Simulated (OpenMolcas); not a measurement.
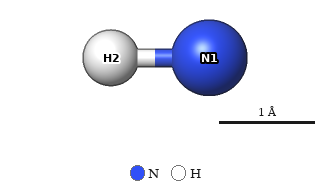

Fig. 1: The structure as given in the input (ball-and-stick view, seen on its broad side; atoms are numbered from 1 in the order of the input).

**Geometry relaxation, with input and output: NH (part 1 of 3)**

- system: NH (imidogen), multiplicity 3, SMILES [NH]
- method: CASSCF/aug-cc-pVDZ (OpenMolcas 26.06)

**Input file**
```
* HN CASSCF
&GATEWAY
Coord = coord.xyz
Basis = aug-cc-pVDZ
Group = NoSym
>>> COPY $CurrDir/step2.RasOrb $Project.RasOrb
>>> EXPORT MOLCAS_MAXITER=40
>>> Do While
&SEWARD
&RASSCF
FileOrb = $Project.RasOrb
Spin = 3
Nactel = 6 0 0
Inactive = 1
Ras2 = 5
CIRoot = 2 2 1
RlxRoot = 2
OrbListing = Nothing
OrbAppear = Compact
&SLAPAF
>>> EndDo
```

**File coord.xyz**
```
2

N      0.000000     0.000000     0.000000
H      0.000000     0.000000     1.036210
```

Run on 1 thread of Intel Xeon (Granite Rapids), 64 GiB of memory available, shared host.

Command:
```bash
export MOLCAS_MEM=1860
pymolcas step10.input > step10.log
```

**The program's output**
```
--- Start Module: gateway ---

                                              &GATEWAY

                       available to each process: 1.9 GB of memory, 1 thread

++    Symmetry information:
      ---------------------

                    Character Table for C1

                             E
                    a        1  x, y, xy, Rz, z, xz, Ry, yz, Rx, I
--

++    Basis set information:
      ----------------------

      Basis set label: N.AUG-CC-PVDZ.........

      Electronic valence basis set:
      ------------------
      Associated Effective Charge   7.000000 au
      Associated Actual Charge      7.000000 au
      Nuclear Model: Point charge

      Shell  nPrim  nBasis  Cartesian Spherical Contaminant
         s      10       4        X
         p       5       3        X
         d       2       2                 X

      Basis set label: H.AUG-CC-PVDZ.........

      Electronic valence basis set:
      ------------------
      Associated Effective Charge   1.000000 au
      Associated Actual Charge      1.000000 au
      Nuclear Model: Point charge

      Shell  nPrim  nBasis  Cartesian Spherical Contaminant
         s       5       3        X
         p       2       2        X
--

++    Molecular structure info:
      -------------------------

                    ************************************************
                    **** Cartesian Coordinates / bohr, angstrom ****
                    ************************************************

     Center  Label                x              y              z                     x              y              z
        1      N1               0.000000       0.000000       0.000000              0.000000       0.000000       0.000000
        2      H2               0.000000       0.000000       1.958153              0.000000       0.000000       1.036210
--

            Nuclear Potential Energy              3.57479707 au

--- Stop Module: gateway /rc=_RC_ALL_IS_WELL_ ---

>>> COPY step2.RasOrb step10.RasOrb

>>> EXPORT MOLCAS_MAXITER = 40

--- Start Module: seward ---

                                              &SEWARD

                       available to each process: 1.9 GB of memory, 1 thread

               SEWARD will generate:
                  Multipole Moment integrals up to order  2
                  Kinetic Energy integrals
                  Nuclear Attraction integrals (point charge)
                  One-Electron Hamiltonian integrals
                  Velocity integrals
                  Orbital angular momentum around (  0.0000   0.0000   0.1315 )
                  Velocity quadrupole around (  0.0000   0.0000   0.1315 )
                  Two-Electron Repulsion integrals

                   Integrals are discarded if absolute value <: 1.00E-14
                   Integral cutoff threshold is set to       <: 1.00E-16

            Nuclear Potential Energy              3.57479707 au

      Basis set specifications :
      Symmetry species         a
      Basis functions           32

--- Stop Module: seward /rc=_RC_ALL_IS_WELL_ ---

--- Start Module: rasscf ---

                                              &RASSCF

                       available to each process: 1.9 GB of memory, 1 thread

      Header of the ONEINT file:
      --------------------------

      OrdInt status: non-squared

      Cartesian coordinates in angstrom:
      -----------------------------------------------------
      No.  Label        X            Y            Z
      -----------------------------------------------------
       1   N1         0.00000000   0.00000000   0.00000000
       2   H2         0.00000000   0.00000000   1.03621000
      -----------------------------------------------------
      Nuclear repulsion energy =    3.57479707

++    Wave function specifications:
      -----------------------------

      Number of closed shell electrons           2
      Number of electrons in active shells       6
      Max number of holes in RAS1 space          0
      Max nr of electrons in RAS3 space          0
      Number of inactive orbitals                1
      Number of active orbitals                  5
      Number of secondary orbitals              26
      Spin quantum number                      1.0
      State symmetry                             1
--

++    Orbital specifications:
      -----------------------

      Symmetry species                           1
                                                 a
      Frozen orbitals                            0
      Inactive orbitals                          1
      Active orbitals                            5
      RAS1 orbitals                              0
      RAS2 orbitals                              5
      RAS3 orbitals                              0
      Secondary orbitals                        26
      Deleted orbitals                           0
      Number of basis functions                 32
--

++    CI expansion specifications:
      ----------------------------

      Number of CSFs                            45
      Number of determinants                    50
      Number of root(s) required                 2
      Root chosen for geometry opt.              2
      CI roots used                              1     2
      weights                                0.500 0.500
      highest root included in the CI            2
      max. size of the explicit Hamiltonian     45
--

++    Optimization specifications:
      ----------------------------

      RASSCF algorithm: Conventional
      Maximum number of macro iterations       200
      Maximum number of SX iterations          100
      Threshold for RASSCF energy            1.000E-08
      Threshold for max MO rotation          1.000E-01
      Threshold for max BLB element          1.000E-04
      Level shift parameter                  5.000E-01
      Make Quasi-Newton update
--

      The MO-coefficients are taken from the file:
      step10.RasOrb
      Title: RASSCF average (pseudo-natural) orbitals

      Total molecular charge    0.00

      ************************************************************************************************************************
      *                                            Wave function control section                                             *
      ************************************************************************************************************************

                                         RASSCF iterations: Energy and convergence statistics
                                         ----------------------------------------------------

          iter iter root      energy       change     param      element    value   shift minimum  type update hh:mm:ss
 Nr of preliminary CI iterations:   1
        1   1    3    0   -54.91339396    0.00E+00  -6.92E-06    3  20 1  2.27E-06   0.28   0.00    SX    NO    0:00:00
        2   1    2    0   -54.91339396   -2.57E-11   2.29E-06    3  20 1  7.92E-07   0.28   0.00    SX    NO    0:00:00
        3   1    2    0   -54.91339396   -4.50E-12   1.01E-06    4  10 1  3.73E-07   0.28   0.00    SX    NO    0:00:00
        4   1    2    0   -54.91339396   -9.52E-13   4.87E-07    4  10 1  1.94E-07   0.28   0.00    SX    NO    0:00:00
      Convergence after  4 iterations
        5   1    2    0   -54.91339396   -2.20E-13   4.87E-07    4  10 1  1.01E-07   0.28   0.00    SX    NO    0:00:00

      ************************************************************************************************************************
                                                      Wave function printout:
                       occupation of active orbitals, and spin coupling of open shells (u,d: Spin up or down)
      ************************************************************************************************************************

      Note: transformation to natural orbitals
      has been made, which may change the order of the CSFs.

      printout of CI-coefficients larger than  0.05 for root  1
      energy=     -54.987365
      conf/sym  11111     Coeff  Weight
             1  22uu0  -0.99203 0.98412
             9  u2duu  -0.05219 0.00272
            30  20uu2   0.07335 0.00538
            32  uduu2  -0.05620 0.00316

      printout of CI-coefficients larger than  0.05 for root  2
      energy=     -54.839423
      conf/sym  11111     Coeff  Weight
             3  2u2u0  -0.99418 0.98839
            11  ud2uu   0.06193 0.00383
            22  uu2du   0.05489 0.00301
            40  0u2u2   0.05212 0.00272

      Natural orbitals and occupation numbers for root  1
      sym 1:   1.996854   1.976501   1.000000   1.000000   0.026644

      Natural orbitals and occupation numbers for root  2
      sym 1:   1.986003   0.999088   1.999301   1.000000   0.015608

      ************************************************************************************************************************
      *                                                    Final results                                                     *
      ************************************************************************************************************************

++    Final optimization conditions:
      ------------------------------

      Average CI energy                             -54.91339396
      RASSCF energy for state  2                    -54.83942280
      Super-CI energy                                -0.00000000
      RASSCF energy change                           -0.00000000
      Max change in MO coefficients              -1.803E-06
      Max non-diagonal density matrix element     4.873E-07
      Maximum BLB matrix element                  1.006E-07
      (orbital pair   4,  10 in symmetry   1)
      Norm of electronic gradient            7.505E-02
--

      Final state energy(ies):
      ------------------------

::    RASSCF root number  1 Total energy:    -54.98736513
::    RASSCF root number  2 Total energy:    -54.83942280
      Von Neumann Entropy (Root   1) =  1.10212

      Mulliken population analysis for root number:  1
      -----------------------------------------------

++    Molecular charges:
      ------------------

      Mulliken charges per centre
      ---------------------------

                N1      H2
      Total    7.0787  0.9213

      N-E     -0.0787  0.0787

      Total electronic charge=    8.000000

      Total            charge=   -0.000000
--

      Expectation values of various properties for root number:  1
      -----------------------------------------------------------

++    Molecular properties:
      ---------------------

      Charge (e):
                      =   -0.0000
      Dipole Moment (debye):
      Origin of the operator (angstrom)=    0.0000    0.0000    0.0696
                   X= -3.2236E-13               Y= -1.6698E-13               Z=  1.6104E+00           Total=  1.6104E+00
      Quadrupole Moment (debye*angstrom):
      Origin of the operator (angstrom)=    0.0000    0.0000    0.0696
                  XX= -6.4629E+00              XY=  2.4801E-02              XZ= -4.5400E-13              YY= -6.2974E+00
                  YZ=  4.2645E-13              ZZ= -5.7075E+00
      In traceless form (debye*angstrom)
                  XX= -4.6044E-01              XY=  3.7202E-02              XZ= -6.8100E-13              YY= -2.1221E-01
                  YZ=  6.3968E-13              ZZ=  6.7265E-01
--

      Mulliken spin population analysis for root number:  1
      ---------------------------------------------------

++    Molecular charges:
      ------------------

      Mulliken spin population per centre
      ---------------------------

                N1      H2
      Total    2.0662 -0.0662

      Total electronic spin=    2.000000
--

      Von Neumann Entropy (Root   2) =  1.06541

      Mulliken population analysis for root number:  2
      -----------------------------------------------

++    Molecular charges:
      ------------------

      Mulliken charges per centre
      ---------------------------

                N1      H2
      Total    7.2261  0.7739

      N-E     -0.2261  0.2261

      Total electronic charge=    8.000000

      Total            charge=   -0.000000
--

      Expectation values of various properties for root number:  2
      -----------------------------------------------------------

++    Molecular properties:
      ---------------------

      Charge (e):
                      =   -0.0000
      Dipole Moment (debye):
      Origin of the operator (angstrom)=    0.0000    0.0000    0.0696
                   X= -2.3273E-13               Y= -2.9623E-14               Z=  1.1858E+00           Total=  1.1858E+00
      Quadrupole Moment (debye*angstrom):
      Origin of the operator (angstrom)=    0.0000    0.0000    0.0696
                  XX= -8.0660E+00              XY=  2.5786E-01              XZ= -3.2909E-13              YY= -6.3454E+00
                  YZ=  2.9709E-13              ZZ= -3.9306E+00
      In traceless form (debye*angstrom)
                  XX= -2.9280E+00              XY=  3.8679E-01              XZ= -4.9363E-13              YY= -3.4712E-01
                  YZ=  4.4563E-13              ZZ=  3.2751E+00
--

      Mulliken spin population analysis for root number:  2
      ---------------------------------------------------

++    Molecular charges:
      ------------------

      Mulliken spin population per centre
      ---------------------------
```

Time and hardware: the OpenMolcas run behind this (2 atoms in its input) needed 5.7 s of wall time on one thread of Intel Xeon 6975P-C (Granite Rapids). The machine was shared with other jobs.
